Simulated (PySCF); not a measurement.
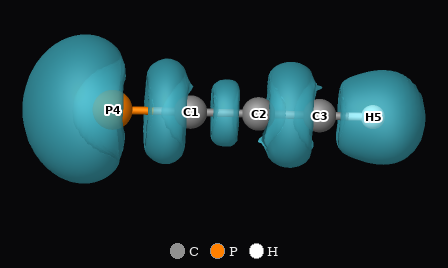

Figure. C$_{3}$HP (SMILES C#CC#P). Isosurface of the ELF at 0.75 (cyan), seen from one side. Core shells and regions of very low density are left out.

Geometry: B3LYP/6-31G*.

The calculation used Gaussian-basis quantum chemistry of an isolated molecule with PySCF, energy and nuclear gradient, functional PBE0 in PySCF.

```xyz
5

C    -1.9282   -1.3301   -1.8066
C    -2.0721   -1.2288   -0.4576
C    -2.2019   -1.1385    0.7503
P    -1.7624   -1.4453   -3.3529
H    -2.3138   -1.0584    1.8079
```

Where are the electrons localised?

Answer. The ELF exceeds this value in two regions between bonded C–C atoms (shared pairs), one region between bonded C–P atoms (shared pairs), one region around a hydrogen nucleus and one lobe on P, pointing away from the bonds (lone pairs).

Values along some short contacts:
C–C (1.22 Å): the ELF peaks at about 0.85 between the atoms (a multiple bond). C–P (1.56 Å): the ELF peaks at about 0.85 between the atoms (a covalent bond).

Time and hardware: the PySCF run behind this (5 atoms in its input) took 11 s of wall time on 2 threads of Arm Neoverse V1. The host was shared, so the time is rough.
